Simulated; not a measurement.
# MgI2 (model structure): what the settings do to the optical spectrum

Aim: to see which settings the spectrum of MgI2 (model structure) depends on, and what each costs. The cell was made here by substitution or stacking, whether or not such a phase is known.

Program: an electronic-structure code. Level of theory: DFT, PBE, plane-wave PAW, default files, scalar-relativistic, independent-particle optical response without local fields. Results are calculated unless marked as measured.

## 1. The structure

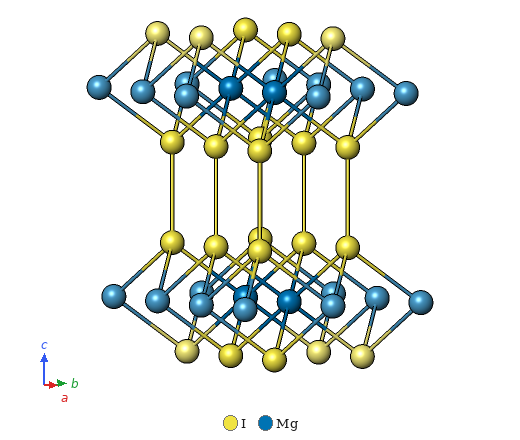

The starting structure, seen from the side, with the c axis up (iodine yellow, magnesium blue). 2×1×1 cells are drawn. Some periodic images of atoms are drawn too.

The cell holds 6 atoms: 4 I and 2 Mg. Cell: a = 4.140 Å, b = 4.140 Å, c = 43.760 Å, α = 90.0°, β = 90.0°, γ = 120.0°. A layer of MgI2 put 3.1 Å above a layer of MgI2 on their mean lattice constant, shifted by (0.333, 0.667). Vacuum lies along c. The height across the vacuum is the one that the program set for its solve, not the one typed.

## 2. Relaxation

The structure was built or cut out here, so it is relaxed before any spectrum is computed.

This step: DFT, PBE, plane-wave PAW, default files, scalar-relativistic, relaxation.

File input.yaml:

```yaml
crystal:
  lattice:
    - [4.14, 0.0, 0.0]
    - [-2.07, 3.58534517, 0.0]
    - [0.0, 0.0, 25.98000029]
  atoms:
    - { symbol: I, position: [0.0, 0.0, 0.44033872] }
    - { symbol: I, position: [0.66666667, 0.33333333, 0.30792917] }
    - { symbol: I, position: [0.33333333, 0.66666667, 0.69207083] }
    - { symbol: I, position: [0.0, 0.0, 0.55966128] }
    - { symbol: Mg, position: [0.33333333, 0.66666667, 0.37413395] }
    - { symbol: Mg, position: [0.66666666, 0.33333334, 0.62586605] }
  periodic: [true, true, false]
kpoints:
  mp_grid: { grid: [8, 8, 1] }
scf:
  occupations: { method: fermi_dirac, width: 0.05 }
hamiltonian:
  xc: pbe
  pseudopotentials: { kind: paw }
  dispersion: d3bj
output:
  forces: true
  stress: true
relax:
  f_tol: 0.02
  max_steps: 50
  cell: {}
```

The run is started by

```
$ dft run input.yaml --threads 4 --pin off --max-ram 8192MiB --backend cpu --events-out ev --progress --plain --runs-dir out
```

Numbers of over 12 decimals in the logs are rounded to 6 here.

Output:

```text
[...]
- [-2.063472, 3.574038, 0]
    - [0, 0, 43.760001]
  atoms:
    - { symbol: I, position: [-5.569234854616916e-17, -3.206613833444114e-17, 0.249607] }
    - { symbol: I, position: [0.666667, 0.333333, 0.172780] }
    - { symbol: I, position: [0.333333, 0.666667, 0.420913] }
    - { symbol: I, position: [-1.8322519486447733e-17, -2.1389044317377868e-17, 0.344086] }
    - { symbol: Mg, position: [0.333333, 0.666667, 0.211202] }
    - { symbol: Mg, position: [0.666667, 0.333333, 0.382491] }
[key lines of the parts left out:]
SCF converged after 6 iterations
Free energy (F): -33907.145744 eV
Fermi energy:    -4.531851 eV
P = ½ c Tr σ = -0.0249 N/m
```

The job ended after 26 s (4 threads of Arm Neoverse V2, shared host; peak memory 1.2 GiB).

With the open boundary the program solves in a cell lengthened to 43.8 Å along the normal; volumes below are of that cell.

Relaxation path:

```csv
step,energy less that of the first step (eV),largest force component (eV/Å),volume (Å³)
1,0.0000,2.0193,649.54
2,-0.4134,0.3258,650.10
3,-0.5357,0.2920,643.77
4,-0.5807,0.2182,641.87
5,-0.6077,0.0168,645.60
6,-0.6080,0.0055,645.45
7*,-0.6079,0.0055,645.45
```

Relaxation steps marked * repeat the geometry before them on a plane-wave basis chosen anew for their cell, so energy and pressure can jump there.

Forces are held to the 12 operations that the run works with; a distortion that breaks them can't arise in this run.

```csv
cell as run,before,after,change
a (Å),4.140,4.127,-0.3 %
b (Å),4.140,4.127,-0.3 %
```

The atoms that moved most (Å, along periodic axes as changes of fractional coordinates times the final cell, across vacuum about the mean position):

```csv
atom,dx,dy,dz,length
I4,0.000,0.000,0.517,0.517
I1,0.000,0.000,-0.517,0.517
Mg5,0.000,0.000,-0.478,0.478
Mg6,0.000,0.000,0.478,0.478
I2,0.000,0.000,-0.439,0.439
I3,0.000,0.000,0.439,0.439
```

Final coordinates:

```xyz
6
Lattice="4.1269 0.0000 0.0000 -2.0635 3.5740 0.0000 0.0000 0.0000 43.7600" Properties=species:S:1:pos:R:3
I     0.0000    0.0000   10.9228
I     2.0635    1.1913    7.5609
I     0.0000    2.3827   18.4191
I     0.0000    0.0000   15.0572
Mg    0.0000    2.3827    9.2422
Mg    2.0635    1.1913   16.7378
```

The relaxation ends with a largest force component of 0.0055 eV/Å.

## 3. Spectrum

With the density converged, the vertical transitions are summed over the zone.

This step: DFT, PBE, plane-wave PAW, default files, scalar-relativistic, independent-particle optical response without local fields.

File input.yaml:

```yaml
crystal:
  lattice:
    - [4.1269432522, 0.0, 0.0]
    - [-2.0634716261, 3.5740376963, 0.0]
    - [0.0, 0.0, 25.86]
  atoms:
    - { symbol: I, position: [0.0, 0.0, 0.4200615671] }
    - { symbol: I, position: [0.6666666667, 0.3333333333, 0.2900562217] }
    - { symbol: I, position: [0.3333333333, 0.6666666667, 0.7099437783] }
    - { symbol: I, position: [0.0, 0.0, 0.5799384329] }
    - { symbol: Mg, position: [0.3333333333, 0.6666666667, 0.3550735191] }
    - { symbol: Mg, position: [0.6666666667, 0.3333333333, 0.6449264809] }
kpoints:
  mp_grid: { grid: [8, 8, 1] }
scf:
  occupations: { method: fixed }
hamiltonian:
  xc: pbe
  pseudopotentials: { kind: paw }
output:
  optics:
    e_range: [0, 10]
    de: 0.05
    sigma: 0.1
    nscf_kmesh: { grid: [12, 12, 1] }
    bands: { spectra_wanted_up_to: 10 }
```

Output:

```text
[...]
Crystal: 6 atoms, lattice volume = 381.431 Å³
Basis set: ecut = 420 eV, 7371 PW (Γ)
Bands: 53, of which v1, the nominal top of the filled ones, is band 44 counted from 1 (43 counted from 0)
[...]
k-points: 10 of 64
[...]
SCF 1 converged in 9 iterations: F = -33905.582380 eV  dr2 = 5.72e-12
[...]
SCF converged after 9 iterations
Free energy (F): -33905.582380 eV
[...]
Fermi energy:    -0.310047 eV
[...]
(head of the table of spectra)
# eps_inf(xx yy zz) = 3.097365 3.097365 2.898302
# eps_inf_bands = all
# eps_inf_summed_bands(xx yy zz) = 3.037325 3.037325 2.838101
# eps_inf_completed(xx yy zz) = 3.097365 3.097365 2.898302
# k_sum = mesh_cells
# eps2_relative_error = 0.0013
# eps_inf_relative_error = 0.0043
# f_sum_n_eff(xx yy zz) = 33.461207 33.461207 33.471005 of n_electrons = 88.000000
# f_sum_n_eff_momentum_only(xx yy zz) = 26.920334 26.920334 26.878715
# n_bands = 90
# n_bands_set_by = photon_energy
# valid_up_to_ev = 15.084744
# evaluated_top_ev = 92.050000
# all_electron_strengths = true
# band_completion = completed
# lanczos_steps = 8
# wanted_up_to_ev = 10.000000
# change_inside_cells = 0.0007 (estimated)
```

It took 56 s on 4 threads; peak memory 1.5 GiB; 3.5 min of CPU time.

Read-outs, printed or worked out from the files:

- static polarisability along x: 4.316 Å
- onset (0.5 % absorbance, or the direct gap if higher): 3.954 eV
- strongest absorbance peak: 7.439 eV
- peak absorbance: 32.69 %
- least direct gap on the mesh: 3.954 eV
- bands summed: 90
- spectra valid up to: 15.08 eV
- program's estimate of the k-sum error in Im epsilon: 0.13 %
- electrons in the f-sum: 33.46

Table of absorbance of the free sheet, E ∥ x or y by photon energy; read off at these points:

```csv
photon energy (eV),"absorbance of the free sheet, E ∥ x or y (%)"
3.50,0
4.00,1.49
4.50,5.44
5.00,18.9
5.40,26.8
5.50,25.1
6.00,27.4
6.50,28.1
7.00,32.1
7.50,32.0
8.00,27.6
8.50,19.7
9.00,14.6
9.50,11.5
10.00,13.0
```

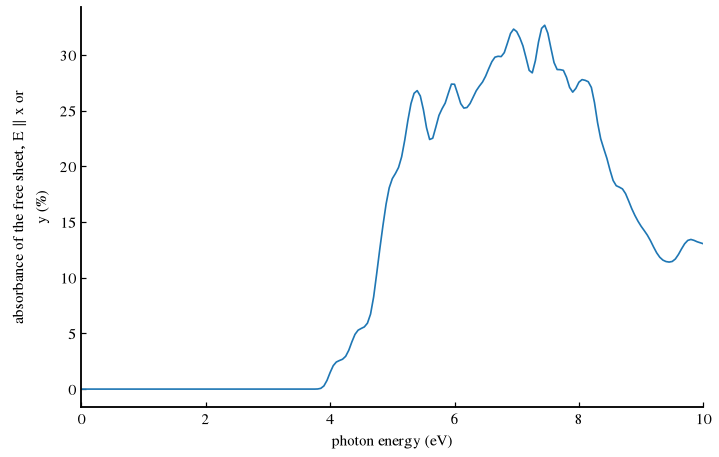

Absorbance of the free sheet, E ∥ x or y, plotted against photon energy.

## 4. Functional r2SCAN

Against step 3, at the same geometry, the functional and the cutoff change.

One rung up from the GGA: a meta-GGA.

This step: DFT, r2SCAN, plane-wave PAW, default files, scalar-relativistic, independent-particle optical response without local fields.

Edit input.yaml of step 3 so:

```diff
@@ -17,3 +17,3 @@
 hamiltonian:
-  xc: pbe
+  xc: r2scan
   pseudopotentials: { kind: paw }
```

Total energies of two functionals don't compare. The cutoff isn't typed and follows the default for these files.

Output:

```text
[...]
Crystal: 6 atoms, lattice volume = 381.431 Å³
Basis set: ecut = 500 eV, 9701 PW (Γ), exchange–correlation on 128×128×768 points (64 copies of the dense FFT grid, shifted against one another)
Bands: 53, of which v1, the nominal top of the filled ones, is band 44 counted from 1 (43 counted from 0)
[...]
k-points: 10 of 64
[...]
SCF 1 converged in 11 iterations: F = -33972.188435 eV  dr2 = 5.48e-13
[...]
SCF converged after 11 iterations
Free energy (F): -33972.188435 eV
[...]
Fermi energy:    -0.622765 eV
[...]
(head of the table of spectra)
# eps_inf(xx yy zz) = 2.801958 2.801958 2.656210
# eps_inf_bands = all
# eps_inf_summed_bands(xx yy zz) = 2.743075 2.743075 2.598205
# eps_inf_completed(xx yy zz) = 2.801958 2.801958 2.656210
# k_sum = mesh_cells
# eps2_relative_error = 0.0013
# eps_inf_relative_error = 0.0043
# f_sum_n_eff(xx yy zz) = 34.978886 34.978886 35.098827 of n_electrons = 88.000000
# f_sum_n_eff_momentum_only(xx yy zz) = 25.369269 25.369269 25.373748
# n_bands = 89
# n_bands_set_by = photon_energy
# valid_up_to_ev = 15.874399
# evaluated_top_ev = 95.650000
# all_electron_strengths = true
# band_completion = completed
# lanczos_steps = 9
# wanted_up_to_ev = 10.000000
# change_inside_cells = 0.0006 (estimated)
```

The job ended after 1.9 min (4 threads; peak memory 2.2 GiB).

This step gave:

| Item | Value |
| --- | --- |
| static polarisability along x | 3.708 Å |
| onset (0.5 % absorbance, or the direct gap if higher) | 4.733 eV |
| strongest absorbance peak | 8.110 eV |
| peak absorbance | 33.00 % |
| least direct gap on the mesh | 4.649 eV |
| bands summed | 89 |
| spectra valid up to | 15.87 eV |
| electrons in the f-sum | 34.98 |

The runs together. Table of absorbance of the free sheet by photon energy; read off at these points:

```csv
photon energy (eV),base run (%),functional r2SCAN (%)
3.50,0,0
4.00,1.49,0
4.50,5.44,7.4e-5
5.00,18.9,2.78
5.40,26.8,10.7
5.50,25.1,14.2
6.00,27.4,24.6
6.50,28.1,23.4
7.00,32.1,28.8
7.50,32.0,32.4
8.00,27.6,31.5
8.10,27.7,33.0
8.50,19.7,28.1
9.00,14.6,23.0
9.50,11.5,16.8
10.00,13.0,12.8
```

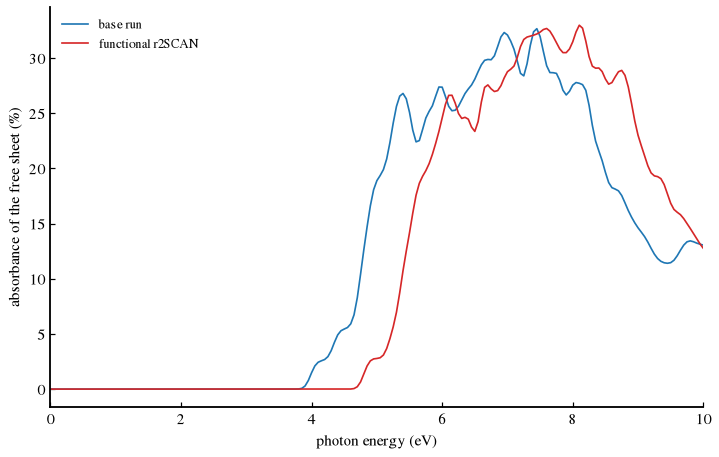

Absorbance of the free sheet, plotted against photon energy.

The static polarisability goes from 4.32 to 3.71 Å, the least direct gap goes from 3.95 to 4.65 eV, the onset goes from 3.95 to 4.73 eV and the strongest peak goes from 7.44 to 8.11 eV, at 2.0 times the base run's time.

## 5. Functional PBEsol

The cell stays as it is, so only the potential changes with the functional.

This step: DFT, PBEsol, plane-wave PAW, default files, scalar-relativistic, independent-particle optical response without local fields.

Edit input.yaml of step 4 so:

```diff
@@ -17,3 +17,3 @@
 hamiltonian:
-  xc: r2scan
+  xc: pbesol
   pseudopotentials: { kind: paw }
```

Output:

```text
[...]
Crystal: 6 atoms, lattice volume = 381.431 Å³
Basis set: ecut = 420 eV, 7371 PW (Γ)
Bands: 53, of which v1, the nominal top of the filled ones, is band 44 counted from 1 (43 counted from 0)
[...]
k-points: 10 of 64
[...]
SCF 1 converged in 10 iterations: F = -33559.606789 eV  dr2 = 1.56e-12
[...]
SCF converged after 10 iterations
Free energy (F): -33559.606789 eV
[...]
Fermi energy:    -0.372666 eV
[...]
(head of the table of spectra)
# eps_inf(xx yy zz) = 3.144174 3.144174 2.920067
# eps_inf_bands = all
# eps_inf_summed_bands(xx yy zz) = 3.084085 3.084085 2.859873
# eps_inf_completed(xx yy zz) = 3.144174 3.144174 2.920067
# k_sum = mesh_cells
# eps2_relative_error = 0.0012
# eps_inf_relative_error = 0.0043
# f_sum_n_eff(xx yy zz) = 33.474353 33.474353 33.496414 of n_electrons = 88.000000
# f_sum_n_eff_momentum_only(xx yy zz) = 26.948012 26.948012 26.904700
# n_bands = 90
# n_bands_set_by = photon_energy
# valid_up_to_ev = 15.102714
# evaluated_top_ev = 91.700000
# all_electron_strengths = true
# band_completion = completed
# lanczos_steps = 8
# wanted_up_to_ev = 10.000000
# change_inside_cells = 0.0007 (estimated)
```

Wall time 55 s (4 threads); peak memory 1.5 GiB; 3.5 min of CPU time.

Numbers from this step:

- static polarisability along x: 4.412 Å
- onset (0.5 % absorbance, or the direct gap if higher): 3.874 eV
- strongest absorbance peak: 7.406 eV
- peak absorbance: 33.16 %
- least direct gap on the mesh: 3.874 eV
- bands summed: 90
- spectra valid up to: 15.10 eV
- program's estimate of the k-sum error in Im epsilon: 0.12 %
- electrons in the f-sum: 33.47

The runs together. The absorbance of the free sheet by photon energy; read off at these points:

```csv
photon energy (eV),base run (%),functional PBEsol (%)
3.0,0,0
4.0,1.49,2.32
5.0,18.9,19.7
5.4,26.8,26.9
6.0,27.4,26.7
7.0,32.1,31.9
7.4,32.4,33.1
8.0,27.6,27.6
9.0,14.6,14.4
10.0,13.0,12.8
```

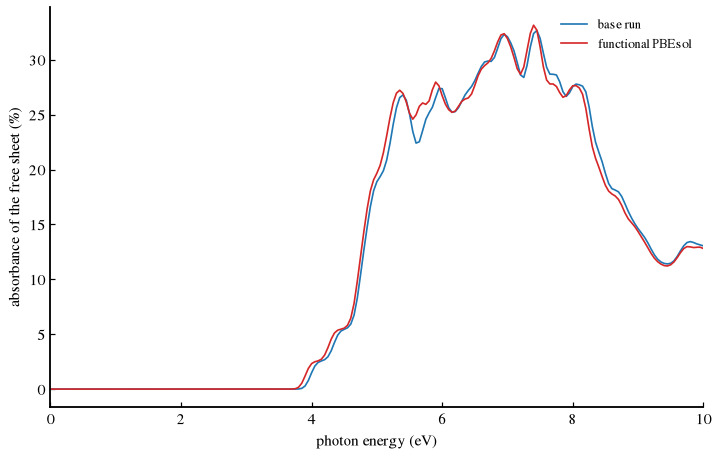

Absorbance of the free sheet against photon energy.

The static polarisability goes from 4.32 to 4.41 Å, the least direct gap goes from 3.95 to 3.87 eV, the onset goes from 3.95 to 3.87 eV and the strongest peak goes from 7.44 to 7.41 eV, at about the same cost.

## 6. A changed input

In this try the input is made faulty on purpose, to show what that does.

This step: DFT, PBE, plane-wave PAW, default files, scalar-relativistic, independent-particle optical response without local fields.

Edit input.yaml of step 5 so:

```diff
@@ -16,4 +16,6 @@
   occupations: { method: fixed }
+  max_iter: 2
+  convergence: { accept_max_iter: true }
 hamiltonian:
-  xc: pbesol
+  xc: pbe
   pseudopotentials: { kind: paw }
```

Output:

```text
Warning: scf.convergence.dr2_threshold = 1e-7 eV is looser than 1e-11 eV, the default for `output.optics` on PAW and all-electron files, and scf.convergence.accept_max_iter lets an SCF close with it unmet: empty levels that such a close leaves unsettled move lines of the spectra; remove scf.convergence.accept_max_iter, and set scf.convergence.dr2_threshold to the tightest value that every SCF of the run reaches
settings of this run that can trade accuracy for cost: scf.convergence.accept_max_iter: true. Do not mix this run's numbers with those of runs without the same settings; the input reference describes each key
Engine: dft, aarch64-unknown-linux-gnu
Pseudopotentials: kind: paw
Pseudopotential: I, paw, valence charge 17, recommended cutoff 420 eV (normal), I.paw
Pseudopotential: Mg, paw, valence charge 10, recommended cutoff 420 eV (normal), Mg.paw
Functional definition: PBE
  parameter kappa = 0.804
  parameter beta = 0.066725
  exchange = pbe_x(kappa = kappa, mu = beta*pi^2/3)
  correlation = pbe_c(beta = beta)
Crystal: 6 atoms, lattice volume = 381.431 Å³
Basis set: ecut = 420 eV, 7371 PW (Γ)
Bands: 53, of which v1, the nominal top of the filled ones, is band 44 counted from 1 (43 counted from 0)
Symmetry: 12 space group operations
Space group: P-3m1 (ITA 164), of the structure as read, at distance tolerance 7.3e-5 Å
k-points: 10 of 64
Non-local potential: I, projectors of the file, l = 0: 2, l = 1: 2, l = 2: 2, l = 3: 2
Non-local potential: Mg, projectors of the file, l = 0: 3, l = 1: 2, l = 2: 1
PAW form: soft (Blöchl's): semilocal exchange-correlation on the pseudo side does not see the compensation charge
PAW one-centre angular grid: I, 590 points (default); XC on 64 Gauss nodes
PAW one-centre angular grid: Mg, 110 points (default); XC on 64 Gauss nodes
Initial density: superposition of atomic densities (neutral atoms: chi_scale 0, normalization atom), corrected by the library's trained network
Initial wavefunctions: pseudopotential atomic-orbital guess
Functional: x = pbe(κ = 0.804, μ = 0.219515), c = pbe(β = 0.066725)
SCF iter   1: F=—  HF=-33905.582454 eV  |F-HF|=—  |Δ(HF+E_count)|=         —  Δρ=7.32e-4  dr2=6.29e-3  ethr=1.77e-3  ⟨swp⟩=22.8  Hψ=6644  notcnv=0
preconditioner: auto → Resta (q_TF=auto, 2.137 Å⁻¹)  ε∞=2.2  [insulator: Δε(μ)=3.535 eV  Ē_g=9.931 eV  n_scr=70 (ndim 8)  ℏωp=10.8 eV  f_vac=0.487  ε∞_Penn≈2.2  vacuum switching on, ρ_ref=7.2e-3 e/Å³]
SCF iter   2: F=-33905.582270 eV  HF=-33905.581960 eV  |F-HF|=3.10e-4  |Δ(HF+E_count)|=   4.94e-4  Δρ=3.74e-4  dr2=5.72e-4  ethr=7.14e-6  ⟨swp⟩=9.1  Hψ=2906  notcnv=0
stopped at the declared iteration budget: scf.max_iter = 2 spent with dr2 = 5.7e-4 eV against the standard gate 1.0e-7 eV (scf.convergence.accept_max_iter; the run is reported unconverged — every observable carries the unconverged density's error)
SCF 1 stopped at its iteration budget after 2 iterations (unconverged): F = -33905.582270 eV  dr2 = 5.72e-4
  greatest PAW one-centre occupation: 1.000 electrons in one spin orbital (limit 2), on the Mg atom at site 5 (counted from 0), in its partial waves of l = 0
NSCF: frozen V_eff on 19 k-points
NSCF: frozen V_eff on 1 k-points
[...]
output.optics: what the bands over the 91 summed would add to eps1, eps2 and the energy-loss function is held between a lower and an upper bound (8 Lanczos steps). eps1, eps2 and their loss function (loss_summed_bands) are given on every row as the summed bands alone make them. Along an axis, on a row where the two bounds hold the loss function to about 1 % of the greater of itself and 0.5 % of |1/eps|, its cell (loss_completed) is given, with the completed eps1 and eps2 that it is formed of (a cell that is left empty reads nan in the table and null in the record). The two bounds hold it so along every axis on all 201 rows up to 10.000 eV. [rest of the remark cut]
SCF stopped at the declared iteration budget after 2 iterations (unconverged)
Free energy (F): -33905.582270 eV
Harris-Foulkes:  -33905.581960 eV  (|F-HF|=3.10e-4)
Internal energy: -33905.582270 eV  (E = F + TS)
E sigma→0 (E₀):  -33905.582270 eV
Fermi energy:    -0.325766 eV
--- Per-component energies (eV) ---
  E_band       = -2704.372789
  E_kinetic    = 907.905219
  E_local      = -55151.504091  (includes V_loc(G=0)·N_el)
  E_nonlocal   = -171.178453
  E_hartree    = 27014.139829
  E_xc         = -570.432886
  E_vxc        = -589.488770  (∫ρ·V_xc dr)
  E_paw        = -19852.631843  (= ΣΔE_a)
  E_vpaw       = -1727.797776  (= ΣTr[D̂ρ^β])
  E_aug_tail   = -0.000072  (compensation charges beyond the density's cutoff)
  E_ewald      = 13918.120027
  E_smearing   = -0.000000  (= −TS)
  E_closure    = 0.000000  (closes the sum)
  Σ components = -33905.582270   (vs F -33905.582270, Δ=0.00e0)
--- Band table (eV; the first three rows and the last of 10) ---
  k-point 0: bands = [... 40 lower, -0.3608, -0.3608, -0.3258, -0.3258, 3.6262, 4.0143, 4.5665, 4.6569, ... 5 higher]
  k-point 1: bands = [... 40 lower, -0.7875, -0.6994, -0.4103, -0.3723, 4.1379, 4.4466, 5.1177, 5.1783, ... 5 higher]
  k-point 2: bands = [... 40 lower, -1.1297, -0.7222, -0.5852, -0.5432, 4.1755, 4.2268, 5.0742, 5.3408, ... 5 higher]
  k-point 9: bands = [... 40 lower, -1.4488, -1.2018, -1.1478, -0.8746, 3.9647, 4.0889, 5.8018, 5.9195, ... 5 higher]
settings of this run that can trade accuracy for cost: scf.convergence.accept_max_iter: true. Do not mix this run's numbers with those of runs without the same settings; the input reference describes each key
```

Elapsed: 56 s, on 4 threads; peak memory 1.5 GiB.

The run stopped without converging, so none of its numbers is a property of the system.

The fault put into the input: a ground state stopped after two or three iterations (scf.convergence = {"accept_max_iter": true}).

The base run's input doesn't have this fault.

[end of part 1 of 2]

[Logs are printed without paths, hosts, clocks, repeated set-up lines and the standing remarks that a program may print on its own settings, such as how far it seeks lower states.]

[Hosts, paths, dates, database ids (printed as entryN), source tags and the programs' standing remarks are cut or masked in the printed files.]
